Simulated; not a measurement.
## Run report: LaRu2Si2, geometry relaxation (part 1 of 2)

LaRu2Si2 (I4/mmm, 5 atoms in the cell), computed with DFT PBE, scalar-relativistic, plane waves, PAW, no spin polarisation.

Figures and captions count atoms from 1; the log counts them from 0 in places.

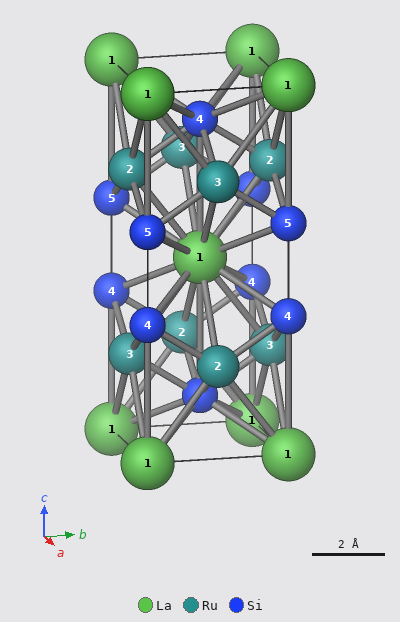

The starting structure (ball-and-stick view of the cell 2 times as large as that of the calculation, set on its symmetry axes, seen slightly off an axis; atoms are numbered from 1 in the order of the input).

Input
```yaml
crystal:
  lattice:
    - [-2.0373522142, 2.0373522142, 5.3354421846]
    - [2.0373522142, -2.0373522142, 5.3354421846]
    - [2.0373522142, 2.0373522142, -5.3354421846]
  atoms:
    - { symbol: La, position: [0.0, 0.0, 0.0] }
    - { symbol: Ru, position: [0.75, 0.25, 0.5] }
    - { symbol: Ru, position: [0.25, 0.75, 0.5] }
    - { symbol: Si, position: [0.374, 0.374, 0.0] }
    - { symbol: Si, position: [0.626, 0.626, 0.0] }
basis:
  ecutwfc: 420
  ecutrho_ratio: 4
kpoints:
  mp_grid: { grid: [10, 10, 10] }
hamiltonian:
  xc: pbe
scf:
  occupations: { method: gaussian, width: 0.05 }
output:
  forces: true
  stress: true
  eigenvalues: true
relax:
  f_tol: 0.02
  max_steps: 40
  cell: { stress_tol: 0.2, fix: [volume] }
```

Machine: 8 threads of Intel Xeon @ 2.50GHz (Skylake/Cascade Lake), 189 GiB of memory available, shared host.

Command:
```bash
dft run input.yaml --threads 8 --pin off --max-ram 15360MiB --backend cpu --events-out ev --progress --plain --runs-dir out
```

What the program printed
```
basis.fft_grid_basis auto: the FFT boxes are laid along the combinations [[1, 0, 1], [0, 1, 1], [0, 0, 1]] of the cell's own vectors, 4.075, 4.075 and 6.064 Å long. The dense box has 30×30×45 points. Along the cell's own vectors, as sized, it would have 45×45×45, 2.25 times as many. Of the 16 symmetry operations that the crystal satisfies within crystal.symmetry.tolerance (time reversal apart; of a slab, those that keep its plane) the dense box along the cell's own vectors carries 16, and the one as laid loses 12 of those. basis.fft_grid_basis: typed keeps the cell's own vectors: state it where this run's energies or levels are differenced outside the engine with another run's, or held beside a run that keeps those vectors.
Engine: dft, x86_64-unknown-linux-gnu
Pseudopotentials: kind: paw
Pseudopotential: La, paw, valence charge 11, recommended cutoff 420 eV (normal), La.paw
Pseudopotential: Ru, paw, valence charge 16, recommended cutoff 420 eV (normal), Ru.paw
Pseudopotential: Si, paw, valence charge 4, recommended cutoff 420 eV (normal), Si.paw
Functional definition: PBE
  parameter kappa = 0.804
  parameter beta = 0.06672455060314922
  exchange = pbe_x(kappa = kappa, mu = beta*pi^2/3)
  correlation = pbe_c(beta = beta)
Crystal: 5 atoms, lattice volume = 88.586 Å³
Basis set: ecut = 420 eV, 1717 PW (Γ), FFT grids on a1+a3, a2+a3, a3, exchange–correlation on 60×60×90 points (8 copies of the dense FFT grid, shifted against one another)
Bands: 31, of which v1, the nominal top of the filled ones, is band 26 counted from 1 (25 counted from 0)
Symmetry: 16 space group operations
Space group: I4/mmm (ITA 139), of the structure as read, at distance tolerance 4.5e-5 Å
k-points: 102 of 1000
Non-local potential: La, projectors of the file, l = 0: 3, l = 1: 2, l = 2: 2, l = 3: 3
Non-local potential: Ru, projectors of the file, l = 0: 3, l = 1: 2, l = 2: 2, l = 3: 1
Non-local potential: Si, projectors of the file, l = 0: 2, l = 1: 2, l = 2: 2
PAW form: soft (Blöchl's): semilocal exchange-correlation on the pseudo side does not see the compensation charge
PAW one-centre angular grid: La, 590 points (default); XC on 64 Gauss nodes
PAW one-centre angular grid: Ru, 590 points (default); XC on 64 Gauss nodes
PAW one-centre angular grid: Si, 110 points (default); XC on 64 Gauss nodes
Initial density: superposition of atomic densities (neutral atoms: chi_scale 0, normalization atom), corrected by the library's trained network
Initial wavefunctions: pseudopotential atomic-orbital guess
Functional: x = pbe(κ = 0.804, μ = 0.2195149727645171), c = pbe(β = 0.06672455060314922)
SCF iter   1: F=—  HF=-19283.044884 eV  |F-HF|=—  |Δ(HF+E_count)|=         —  Δρ=2.25e-3  dr2=4.04e-3  ethr=1.77e-3  ⟨swp⟩=5.4  Hψ=11953  notcnv=0
preconditioner: auto → Kerker (q_TF=auto, 2.488 Å⁻¹)  [metal: Δε(μ)=0.003 eV  Ē_g=7.173 eV  σ=0.050 eV  W_gap=0.04  n_scr=32 (ndim 8)  ℏωp=22.7 eV  f_vac=0.000  D(μ)=3.17/eV (n_scr^D=32)]
SCF iter   2: F=—  HF=-19283.046028 eV  |F-HF|=—  |Δ(HF+E_count)|=   1.14e-3  Δρ=1.37e-3  dr2=1.85e-3  ethr=7.91e-6  ⟨swp⟩=2.0  Hψ=6606  notcnv=0  defer=8
SCF iter   3: F=—  HF=-19283.045723 eV  |F-HF|=—  |Δ(HF+E_count)|=   3.06e-4  Δρ=5.22e-4  dr2=3.53e-4  ethr=3.62e-6  ⟨swp⟩=2.0  Hψ=4646  notcnv=0  defer=8
SCF iter   4: F=—  HF=-19283.045691 eV  |F-HF|=—  |Δ(HF+E_count)|=   3.21e-5  Δρ=2.62e-4  dr2=9.03e-5  ethr=6.92e-7  ⟨swp⟩=1.0  Hψ=3066  notcnv=0  defer=8
SCF iter   5: F=—  HF=-19283.045675 eV  |F-HF|=—  |Δ(HF+E_count)|=   1.56e-5  Δρ=3.96e-5  dr2=1.28e-6  ethr=1.77e-7  ⟨swp⟩=2.2  Hψ=4078  notcnv=0  defer=8
SCF iter   6: F=-19283.045675 eV  HF=-19283.045675 eV  |F-HF|=2.63e-8  |Δ(HF+E_count)|=   1.73e-7  Δρ=8.96e-6  dr2=7.11e-8  ethr=1.96e-10  ⟨swp⟩=7.7  Hψ=16666  notcnv=0
SCF 1 converged in 6 iterations: F = -19283.045675 eV  dr2 = 7.11e-8
  greatest PAW one-centre occupation: 0.998 electrons in one spin orbital (limit 2), on the Ru atom at site 2 (counted from 0), in its partial waves of l = 0
relax step   1: F+E_penalty+E_count = -19283.04567531 eV  Δ(F+E_penalty+E_count) = +0.000e0 eV  max|allowed force component| = 1.142e0 eV/Å  Δτ_max = 0.0000 Å  P = +0.360 GPa  Ω = 88.586 Å³  fix = [volume]  reactions: volume +0.360 GPa  (6 SCF iters, dr2 threshold 1.00e-7 eV, accepted)
Basis set: ecut = 420 eV, 1677 PW (Γ), FFT grids on a1+a3, a2+a3, a3, exchange–correlation on 60×60×90 points (8 copies of the dense FFT grid, shifted against one another)
Initial density: handed on by an earlier stage of this run
Initial wavefunctions: those handed on with the density
iter 1 solved again at ethr=7.44e-4 eV; its pass at ethr=3.10e-3 eV (dr2=3.79e-1 eV) is discarded
SCF iter   1: F=—  HF=-19283.424004 eV  |F-HF|=—  |Δ(HF+E_count)|=         —  Δρ=1.24e-2  dr2=3.82e-1  ethr=7.44e-4  ⟨swp⟩=1.1  Hψ=22586  notcnv=0
preconditioner: auto → Kerker (q_TF=auto, 2.488 Å⁻¹)  [metal: Δε(μ)=0.013 eV  Ē_g=7.335 eV  σ=0.050 eV  W_gap=0.14  n_scr=32 (ndim 8)  ℏωp=22.7 eV  f_vac=0.000  D(μ)=1.70/eV (n_scr^D=10)]
SCF iter   2: F=—  HF=-19283.385549 eV  |F-HF|=—  |Δ(HF+E_count)|=   3.85e-2  Δρ=5.39e-3  dr2=8.34e-2  ethr=7.44e-4  ⟨swp⟩=3.2  Hψ=3858  notcnv=0  defer=1
SCF iter   3: F=—  HF=-19283.373144 eV  |F-HF|=—  |Δ(HF+E_count)|=   1.24e-2  Δρ=1.34e-3  dr2=4.05e-3  ethr=1.64e-4  ⟨swp⟩=3.5  Hψ=5753  notcnv=0  defer=8
SCF iter   4: F=—  HF=-19283.372138 eV  |F-HF|=—  |Δ(HF+E_count)|=   1.01e-3  Δρ=3.66e-4  dr2=2.39e-4  ethr=7.95e-6  ⟨swp⟩=2.6  Hψ=5711  notcnv=0  defer=9
SCF iter   5: F=—  HF=-19283.372116 eV  |F-HF|=—  |Δ(HF+E_count)|=   2.19e-5  Δρ=1.28e-4  dr2=1.83e-5  ethr=4.69e-7  ⟨swp⟩=2.2  Hψ=5150  notcnv=0  defer=9
SCF iter   6: F=—  HF=-19283.372114 eV  |F-HF|=—  |Δ(HF+E_count)|=   1.42e-6  Δρ=2.38e-5  dr2=6.82e-7  ethr=3.60e-8  ⟨swp⟩=2.4  Hψ=4979  notcnv=0  defer=9
SCF iter   7: F=-19283.372114 eV  HF=-19283.372114 eV  |F-HF|=7.64e-9  |Δ(HF+E_count)|=   2.80e-8  Δρ=5.52e-6  dr2=2.77e-8  ethr=9.80e-10  ⟨swp⟩=8.1  Hψ=16586  notcnv=0
the search or the solves at the SCF's close seem to have found levels that the self-consistency loop had missed (the run counts 2). By its estimate they hold under 1e-12 electrons; where the run keeps them, the occupations were computed again with them
SCF 2 converged in 7 iterations: F = -19283.372114 eV  dr2 = 2.77e-8
relax step   2: F+E_penalty+E_count = -19283.37211447 eV  Δ(F+E_penalty+E_count) = -3.264e-1 eV  max|allowed force component| = 5.852e-1 eV/Å  Δτ_max = 0.0699 Å  P = +0.874 GPa  Ω = 88.586 Å³  energy of the carried Pulay correction = +9.740e-16 eV  fix = [volume]  reactions: volume +0.874 GPa  (7 SCF iters, dr2 threshold 5.00e-7 eV, accepted)
Basis set: ecut = 420 eV, 1713 PW (Γ), FFT grids on a1+a3, a2+a3, a3, exchange–correlation on 60×60×90 points (8 copies of the dense FFT grid, shifted against one another)
iter 1 solved again at ethr=1.63e-4 eV; its pass at ethr=3.10e-3 eV (dr2=8.29e-2 eV) is discarded
SCF iter   1: F=—  HF=-19283.441961 eV  |F-HF|=—  |Δ(HF+E_count)|=         —  Δρ=6.98e-3  dr2=8.32e-2  ethr=1.63e-4  ⟨swp⟩=2.2  Hψ=24322  notcnv=0
preconditioner: auto → Kerker (q_TF=auto, 2.488 Å⁻¹)  [metal: Δε(μ)=0.027 eV  Ē_g=7.372 eV  σ=0.050 eV  W_gap=0.30  n_scr=30 (ndim 8)  ℏωp=22.7 eV  f_vac=0.000  D(μ)=1.68/eV (n_scr^D=10)]
SCF iter   2: F=—  HF=-19283.432414 eV  |F-HF|=—  |Δ(HF+E_count)|=   9.55e-3  Δρ=3.31e-3  dr2=2.18e-2  ethr=1.63e-4  ⟨swp⟩=2.4  Hψ=3639  notcnv=0  defer=4
SCF iter   3: F=—  HF=-19283.429594 eV  |F-HF|=—  |Δ(HF+E_count)|=   2.82e-3  Δρ=9.11e-4  dr2=9.15e-4  ethr=4.28e-5  ⟨swp⟩=2.4  Hψ=4651  notcnv=0  defer=2
SCF iter   4: F=—  HF=-19283.429428 eV  |F-HF|=—  |Δ(HF+E_count)|=   1.66e-4  Δρ=5.92e-4  dr2=6.11e-4  ethr=1.79e-6  ⟨swp⟩=2.1  Hψ=5618  notcnv=0  defer=1
SCF iter   5: F=—  HF=-19283.429348 eV  |F-HF|=—  |Δ(HF+E_count)|=   8.05e-5  Δρ=9.18e-5  dr2=9.49e-6  ethr=1.20e-6  ⟨swp⟩=2.0  Hψ=4222  notcnv=0  defer=1
SCF iter   6: F=—  HF=-19283.429361 eV  |F-HF|=—  |Δ(HF+E_count)|=   1.33e-5  Δρ=5.77e-5  dr2=4.38e-6  ethr=1.86e-8  ⟨swp⟩=2.1  Hψ=5209  notcnv=0  defer=1
SCF iter   7: F=-19283.429360 eV  HF=-19283.429360 eV  |F-HF|=6.11e-8  |Δ(HF+E_count)|=   5.91e-7  Δρ=6.98e-6  dr2=7.56e-8  ethr=9.80e-10  ⟨swp⟩=7.6  Hψ=19056  notcnv=0
SCF 3 converged in 7 iterations: F = -19283.429360 eV  dr2 = 7.56e-8
relax step   3: F+E_penalty+E_count = -19283.42936028 eV  Δ(F+E_penalty+E_count) = -5.725e-2 eV  max|allowed force component| = 5.551e-2 eV/Å  Δτ_max = 0.0605 Å  P = +1.409 GPa  Ω = 88.586 Å³  energy of the carried Pulay correction = -3.268e-18 eV  fix = [volume]  reactions: volume +1.409 GPa  (7 SCF iters, dr2 threshold 5.00e-7 eV, accepted)
Basis set: ecut = 420 eV, 1693 PW (Γ), FFT grids on a1+a3, a2+a3, a3, exchange–correlation on 60×60×90 points (8 copies of the dense FFT grid, shifted against one another)
iter 1 solved again at ethr=4.20e-6 eV; its pass at ethr=3.10e-3 eV (dr2=2.14e-3 eV) is discarded
SCF iter   1: F=—  HF=-19283.437097 eV  |F-HF|=—  |Δ(HF+E_count)|=         —  Δρ=1.59e-3  dr2=2.17e-3  ethr=4.20e-6  ⟨swp⟩=2.3  Hψ=22223  notcnv=0
preconditioner: auto → Kerker (q_TF=auto, 2.488 Å⁻¹)  [metal: Δε(μ)=0.015 eV  Ē_g=7.336 eV  σ=0.050 eV  W_gap=0.17  n_scr=30 (ndim 8)  ℏωp=22.7 eV  f_vac=0.000  D(μ)=1.66/eV (n_scr^D=10)]
SCF iter   2: F=—  HF=-19283.436779 eV  |F-HF|=—  |Δ(HF+E_count)|=   3.17e-4  Δρ=7.88e-4  dr2=6.27e-4  ethr=4.20e-6  ⟨swp⟩=1.0  Hψ=3164  notcnv=0
SCF iter   3: F=—  HF=-19283.436669 eV  |F-HF|=—  |Δ(HF+E_count)|=   1.10e-4  Δρ=1.51e-4  dr2=2.05e-5  ethr=1.23e-6  ⟨swp⟩=2.0  Hψ=4469  notcnv=0
SCF iter   4: F=—  HF=-19283.436681 eV  |F-HF|=—  |Δ(HF+E_count)|=   1.13e-5  Δρ=6.18e-5  dr2=5.72e-6  ethr=4.02e-8  ⟨swp⟩=2.1  Hψ=5590  notcnv=0
iter 5 did not close the SCF: its close was put off for the readings that it lacked (scf_convergence_deferred on its scf_iter line)
SCF iter   5: F=-19283.436680 eV  HF=-19283.436680 eV  |F-HF|=3.45e-7  |Δ(HF+E_count)|=   6.54e-7  Δρ=2.04e-5  dr2=4.70e-7  ethr=1.12e-8  ⟨swp⟩=2.0  Hψ=4591  notcnv=0
SCF iter   6: F=-19283.436680 eV  HF=-19283.436680 eV  |F-HF|=1.62e-8  |Δ(HF+E_count)|=   6.26e-8  Δρ=5.30e-6  dr2=2.82e-8  ethr=9.22e-10  ⟨swp⟩=6.1  Hψ=17476  notcnv=0
SCF 4 converged in 6 iterations: F = -19283.436680 eV  dr2 = 2.82e-8
relax step   4: F+E_penalty+E_count = -19283.43667986 eV  Δ(F+E_penalty+E_count) = -7.320e-3 eV  max|allowed force component| = 3.343e-2 eV/Å  Δτ_max = 0.0068 Å  P = +1.625 GPa  Ω = 88.586 Å³  fix = [volume]  reactions: volume +1.625 GPa  (6 SCF iters, dr2 threshold 5.00e-7 eV, accepted)
iter 1 solved again at ethr=2.40e-7 eV; its pass at ethr=3.10e-3 eV (dr2=1.22e-4 eV) is discarded
SCF iter   1: F=—  HF=-19283.436798 eV  |F-HF|=—  |Δ(HF+E_count)|=         —  Δρ=2.51e-4  dr2=1.16e-4  ethr=2.40e-7  ⟨swp⟩=2.1  Hψ=18127  notcnv=0
preconditioner: auto → Kerker (q_TF=auto, 2.488 Å⁻¹)  [metal: Δε(μ)=0.009 eV  Ē_g=7.340 eV  σ=0.050 eV  W_gap=0.10  n_scr=30 (ndim 8)  ℏωp=22.7 eV  f_vac=0.000  D(μ)=1.69/eV (n_scr^D=10)]
SCF iter   2: F=—  HF=-19283.436789 eV  |F-HF|=—  |Δ(HF+E_count)|=   9.52e-6  Δρ=1.05e-4  dr2=2.32e-5  ethr=2.27e-7  ⟨swp⟩=1.7  Hψ=3608  notcnv=0
SCF iter   3: F=—  HF=-19283.436794 eV  |F-HF|=—  |Δ(HF+E_count)|=   4.97e-6  Δρ=2.92e-5  dr2=2.53e-6  ethr=4.55e-8  ⟨swp⟩=2.2  Hψ=5051  notcnv=0
SCF iter   4: F=—  HF=-19283.436793 eV  |F-HF|=—  |Δ(HF+E_count)|=   4.89e-7  Δρ=8.66e-6  dr2=7.40e-8  ethr=4.97e-9  ⟨swp⟩=2.0  Hψ=4707  notcnv=0
iter 5 did not close the SCF: its close was put off for the readings that it lacked (scf_convergence_deferred on its scf_iter line)
SCF iter   5: F=-19283.436793 eV  HF=-19283.436793 eV  |F-HF|=3.02e-9  |Δ(HF+E_count)|=   1.60e-8  Δρ=1.87e-6  dr2=5.55e-9  ethr=1.45e-10  ⟨swp⟩=2.0  Hψ=5594  notcnv=0
SCF iter   6: F=-19283.436793 eV  HF=-19283.436793 eV  |F-HF|=7.28e-11  |Δ(HF+E_count)|=  6.55e-10  Δρ=3.57e-7  dr2=1.85e-10  ethr=1.09e-11  ⟨swp⟩=3.6  Hψ=13306  notcnv=0
SCF 5 converged in 6 iterations: F = -19283.436793 eV  dr2 = 1.85e-10
relax step   5: F+E_penalty+E_count = -19283.43679344 eV  Δ(F+E_penalty+E_count) = -1.136e-4 eV  max|allowed force component| = 2.350e-3 eV/Å  Δτ_max = 0.0032 Å  P = +1.701 GPa  Ω = 88.586 Å³  fix = [volume]  reactions: volume +1.701 GPa  (6 SCF iters, dr2 threshold 6.98e-8 eV, accepted)
Basis set: ecut = 420 eV, 1693 PW (Γ), FFT grids on a1+a3, a2+a3, a3, exchange–correlation on 60×60×80 points (8 copies of the dense FFT grid, shifted against one another)
Initial wavefunctions: pseudopotential atomic-orbital guess (no wavefunctions were taken with the density)
iter 1 solved again at ethr=3.19e-7 eV; its pass at ethr=3.10e-3 eV (dr2=1.63e-4 eV) is discarded
SCF iter   1: F=—  HF=-19283.437211 eV  |F-HF|=—  |Δ(HF+E_count)|=         —  Δρ=1.54e-4  dr2=2.30e-6  ethr=3.19e-7  ⟨swp⟩=3.1  Hψ=21411  notcnv=0
preconditioner: auto → Kerker (q_TF=auto, 2.488 Å⁻¹)  [metal: Δε(μ)=0.010 eV  Ē_g=7.339 eV  σ=0.050 eV  W_gap=0.11  n_scr=30 (ndim 8)  ℏωp=22.7 eV  f_vac=0.000  D(μ)=1.69/eV (n_scr^D=10)]
SCF iter   2: F=—  HF=-19283.437232 eV  |F-HF|=—  |Δ(HF+E_count)|=   2.06e-5  Δρ=7.50e-5  dr2=4.67e-7  ethr=4.52e-9  ⟨swp⟩=2.7  Hψ=5181  notcnv=0
SCF iter   3: F=—  HF=-19283.437237 eV  |F-HF|=—  |Δ(HF+E_count)|=   5.56e-6  Δρ=8.23e-6  dr2=1.27e-8  ethr=9.16e-10  ⟨swp⟩=2.1  Hψ=5321  notcnv=0
iter 4 did not close the SCF: its close was put off for the readings that it lacked (scf_convergence_deferred on its scf_iter line)
SCF iter   4: F=-19283.437237 eV  HF=-19283.437237 eV  |F-HF|=3.60e-10  |Δ(HF+E_count)|=   5.43e-8  Δρ=8.02e-7  dr2=6.16e-10  ethr=2.50e-11  ⟨swp⟩=2.0  Hψ=5727  notcnv=0
iter 5 did not close the SCF: its close was put off for the readings that it lacked (scf_convergence_deferred on its scf_iter line)
SCF iter   5: F=-19283.437237 eV  HF=-19283.437237 eV  |F-HF|=4.00e-11  |Δ(HF+E_count)|=  2.91e-11  Δρ=2.34e-7  dr2=7.76e-11  ethr=1.21e-12  ⟨swp⟩=2.5  Hψ=5177  notcnv=0
SCF iter   6: F=-19283.437237 eV  HF=-19283.437237 eV  |F-HF|=1.46e-11  |Δ(HF+E_count)|=  1.46e-11  Δρ=1.04e-7  dr2=1.23e-11  ethr=1.00e-12  ⟨swp⟩=3.8  Hψ=10956  notcnv=0
SCF 6 converged in 6 iterations: F = -19283.437237 eV  dr2 = 1.23e-11
relax step   6: F+E_penalty+E_count = -19283.43723714 eV  Δ(F+E_penalty+E_count) = -4.437e-4 eV  max|allowed force component| = 1.847e-3 eV/Å  Δτ_max = 0.0000 Å  P = +1.710 GPa  Ω = 88.586 Å³  fix = [volume]  reactions: volume +1.710 GPa  stress off target by 1.15e-2 GPa on what of the cell is left free  SCF on the basis re-selected at this cell (its energy is not comparable with the rows above)  (6 SCF iters)
```

The PBE fixed-volume relaxation behind this (5 atoms in its input) needed 34 s on 8 threads of Intel Xeon at 2.5 GHz (Skylake/Cascade Lake). The machine was shared, so the time is rough. The program was a development build.
